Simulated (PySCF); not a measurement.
**CH9AsOSi2 (SMILES C[AsH][SiH2]O[SiH3]): density, localisation and related maps**

```xyz
14

C     2.4519    0.6074   -0.4325
As    1.5330   -1.0907   -0.8783
Si   -0.6168   -0.2360   -0.9173
O    -1.0356   -0.1616    0.6573
Si   -2.1672    0.1566    1.7688
H     3.5312    0.5000   -0.5456
H     2.1165    1.4332   -1.0572
H     2.2453    0.8507    0.6097
H     1.6760   -0.9239   -2.3739
H    -0.7814    1.1273   -1.4510
H    -1.6104   -1.0786   -1.5955
H    -2.4958    1.5791    1.6887
H    -1.5073   -0.2012    3.0206
H    -3.3401   -0.6671    1.4840
```

Geometry: GFN2-xTB.

Theory: B3LYP/def2-SVPD, SCF density, gas phase (PySCF).

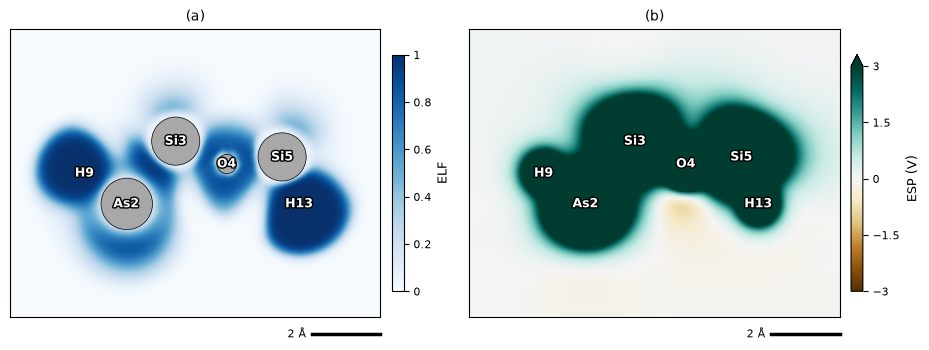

Figure 1. (a) electron localisation function; (b) electrostatic potential on the plane of atoms O4, Si5 and H13. Grey discs cover the atomic cores in the ELF map.

**Describe what can be read from this map.**

The plane passes through As, Si, O and H nuclei.
Si–O (1.62 Å): the ELF peaks at about 0.85 between the atoms (a short, strongly polar bond).
Si–As (2.31 Å): the ELF peaks at about 0.95 between the atoms, as expected for localised, covalent bonding.
Si–H (1.46 Å): the ELF climbs to about 1 towards the hydrogen, as it does in any bond to H.
As–H (1.51 Å): the ELF climbs to about 1 towards the hydrogen.
The ELF also peaks beside As2 and O4, away from the bonds: lone-pair regions.
In this plane, outside the dense part of the molecule, the potential is most negative (−0.8 V) near O4.

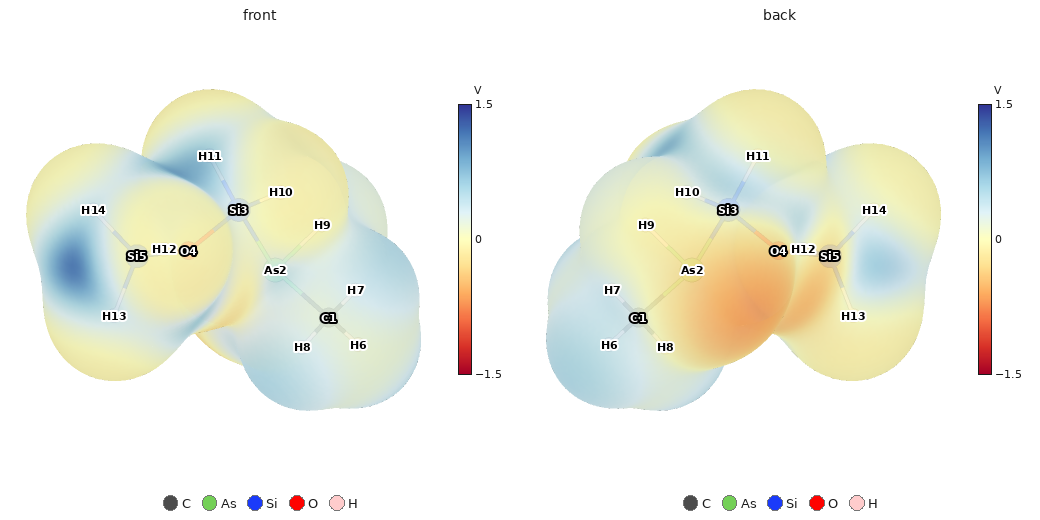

Figure 2. The electrostatic potential painted on the density surface at 0.001 e/bohr³, seen from the front and from behind; red is negative and blue positive.

**Which sites attract a positive test charge, and which a negative one?**

A positive charge is drawn to the negative regions and a negative charge to the positive ones. The most negative region (about −0.6 V) lies over As2, the most positive (about +1.0 V) over Si5.

**What dipole moment does the calculation give?**

Its dipole moment is 0.85 D.

Time and hardware: the TDDFT B3LYP/def2-SVPD run behind this (14 atoms in its input) took 78 s of wall time on one thread of Arm Neoverse N1, with a peak memory of 0.83 GiB. The host was shared with other jobs.
